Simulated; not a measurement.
# Calculations on TaNH$_{4}$OClF$_{3}$

**1. Relaxation**

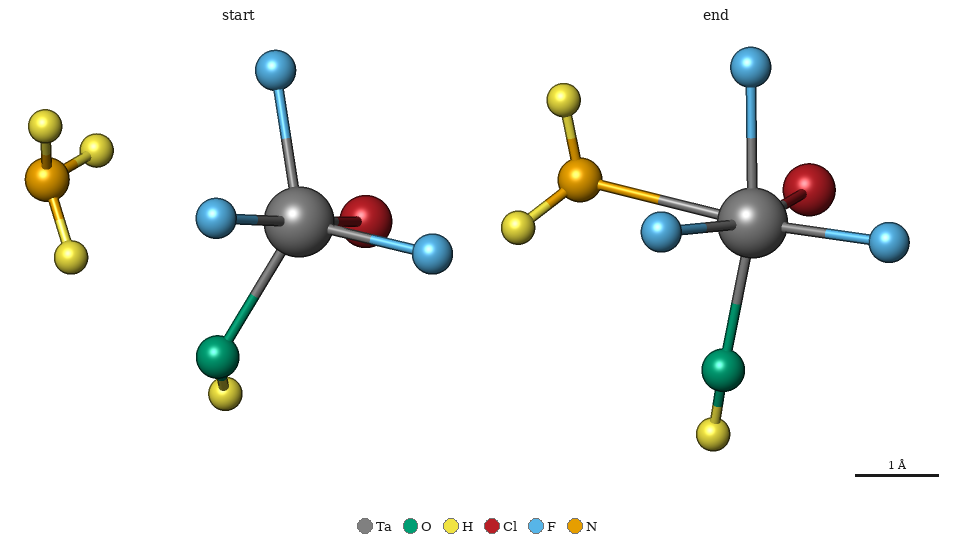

The structure of TaNH$_{4}$OClF$_{3}$ before (left) and after (right) a relaxation, at one scale.

A ball-and-stick model, seen from a free direction.

The run was meant to prepare an end point of a later path (reaction) calculation, from a guessed geometry; whether the relaxed structure still is that end point isn't judged here.

All numbers below come from RKS PBE0-D4/def2-SVP. Set-up: no spin polarisation; force threshold 0.03 eV/Å; at most 50 steps.

Question: Summarise the run.

Answer: The energy falls by 31.1 kcal/mol in 23 accepted moves (25 points after the start). The largest force component goes from 1.7 to 0.026 eV/Å. The line search rejected the trial steps at points 7, 22 of the run, counted from 0. The forces were under the threshold at step 21 (counted from 0), but the run went on from there. The N atom moves most after the best rigid fit: 0.73 Å. Largest moves by element: N 0.73 Å, H 0.65 Å, Cl 0.59 Å, F 0.46 Å, O 0.41 Å, Ta 0.31 Å. Some distances before and after: N–Ta 3.353 → 2.332 Å, H–Ta 3.331 → 2.806 Å, H–Ta 3.295 → 2.884 Å, O–Ta 1.966 → 1.880 Å. New bonds form, among them: N–Ta (3.35 → 2.33 Å). Among the angles between lasting bonds that change: Ta–O–H 122.6° → 159.5°, O–Ta–F 136.4° → 165.8°, F–Ta–F 112.2° → 95.1°. Cost: 76 s on 4 threads of Arm Neoverse V2 (shared host), peak memory 0.43 GiB.

Limits of the set-up: the start holds two separate molecules, 2.2 Å apart at their closest, whose relative position is a soft coordinate.

**2. Relaxation**

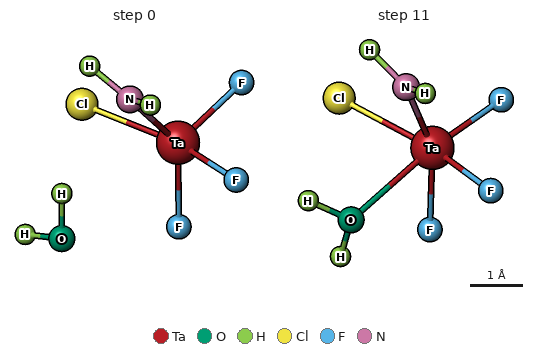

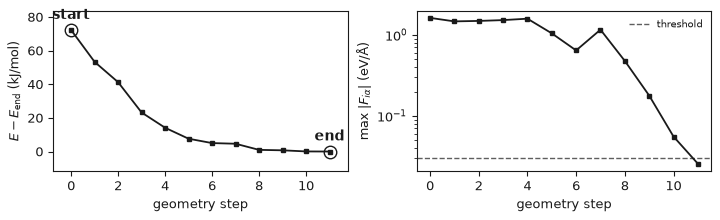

First and last geometry of a relaxation of TaNH4OClF3, with the history of the run. The picture is a ball-and-stick view, seen from a free direction.

The run was meant to prepare an end point of a later path (reaction) calculation, from a guessed geometry; whether the relaxed structure still is that end point isn't judged here.

Level of theory: RKS PBE0-D4/def2-SVP.

Input
```yaml
crystal:
  periodic: [false, false, false]
  atoms:
    - { symbol: Ta, position_ang: [-0.432137, 0.439335, 0.310382] }
    - { symbol: O, position_ang: [2.687151, -0.303631, 0.319774] }
    - { symbol: H, position_ang: [2.736464, -0.886534, 1.089384] }
    - { symbol: Cl, position_ang: [-0.228629, -0.364417, 2.492511] }
    - { symbol: F, position_ang: [-0.084983, 1.181487, -1.375994] }
    - { symbol: F, position_ang: [-2.21279, 0.932962, 0.402257] }
    - { symbol: F, position_ang: [-0.265477, -1.282699, -0.409968] }
    - { symbol: "N", position_ang: [0.813674, 1.996987, 0.940197] }
    - { symbol: H, position_ang: [1.032867, 2.21881, 1.905644] }
    - { symbol: H, position_ang: [1.152596, 2.693783, 0.28209] }
    - { symbol: H, position_ang: [2.567866, 0.593518, 0.711323] }
basis:
  gaussian: { orbitals: def2-SVP }
hamiltonian:
  xc: pbe0
  dispersion: d4
relax:
  f_tol: 0.03
  max_steps: 50
```

Launched with:
```bash
dft run input.yaml --threads 4 --pin off --max-ram 5120MiB --backend cpu --events-out ev --progress --plain --runs-dir out
```

**Read the history and describe the run.**

It converged. The largest move after the best rigid fit is that of H3, 1.02 Å. By element the largest moves are H 1.02 Å, O 0.58 Å, F 0.38 Å, Ta 0.36 Å, Cl 0.34 Å, N 0.28 Å. Some distances before and after: Ta1–O2 3.207 → 2.285 Å, Ta1–H3 3.522 → 2.776 Å, Ta1–H11 3.031 → 2.880 Å, Ta1–N8 2.092 → 1.985 Å. New bonds form, among them: Ta1–O2 (3.21 → 2.28 Å). Among the angles between lasting bonds that change: F7–Ta1–N8 138.3° → 155.9°, F6–Ta1–F7 110.5° → 99.2°, F6–Ta1–N8 111.1° → 104.8°. Over 11 geometry steps the energy falls by 72.3 kJ/mol. Largest force component: 1.6 eV/Å at the start, 0.026 eV/Å at the end. Cost: 37 s on 4 threads of Arm Neoverse V2, on a shared host, peak memory 0.43 GiB.

```tsv
step	E − E(0), kJ/mol	largest force component, eV/Å
0	0.00	1.6234
1	-18.93	1.4694
2	-31.02	1.4887
3	-49.03	1.5236
4	-58.11	1.5863
5	-64.63	1.0460
6	-67.23	0.6436
7	-67.62	1.1608
8	-71.26	0.4778
9	-71.53	0.1785
10	-72.20	0.0557
11	-72.25	0.0257
```

Limits of the set-up: the start holds two separate molecules, 2.3 Å apart at their closest, whose relative position is a soft coordinate.

**3. Path**

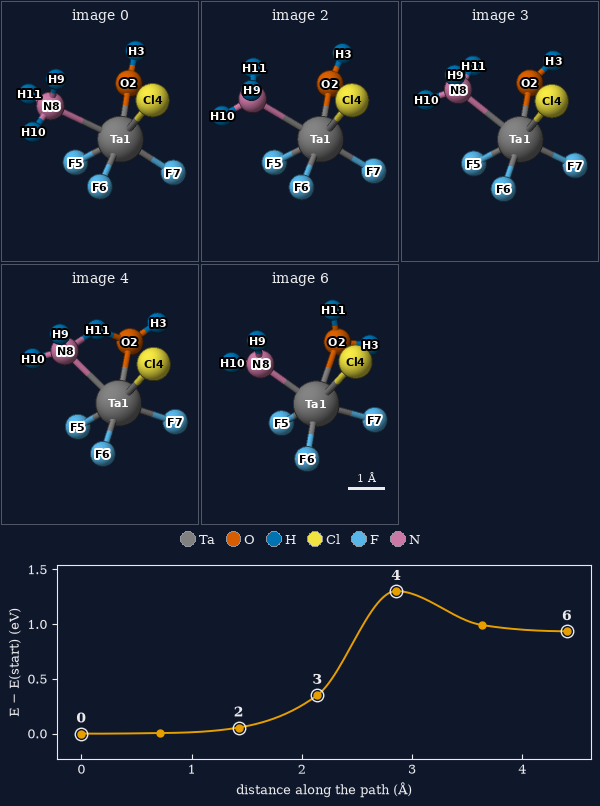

A nudged-elastic-band calculation for TaNH$_{4}$OClF$_{3}$. Images are numbered from 0 (start) to 6 (end). A ball-and-stick model, seen at a tilt.

These are results of RKS PBE0-D4/def2-SVP, not measurements. Set-up: 5 movable images; climbing image; force threshold 0.03 eV/Å; iteration limit 60; starting path through a guess of the saddle point.

Question: Describe the mechanism and the energy profile.

Answer: The energy climbs by 1.30 eV to image 4 and then falls by 0.37 eV, so the end point sits at +0.93 eV. A hydrogen atom shifts from one atom to another. Breaking: N8–H11 (1.02 → 1.40 at the top → 2.93 Å). Forming: O2–H11 (3.03 → 1.13 at the top → 0.97 Å). The band converged in 22 iterations, with a climbing image at the top.

Cost: 5.2 min on 4 threads of Arm Neoverse V2, with other jobs on the host, peak memory 0.46 GiB.
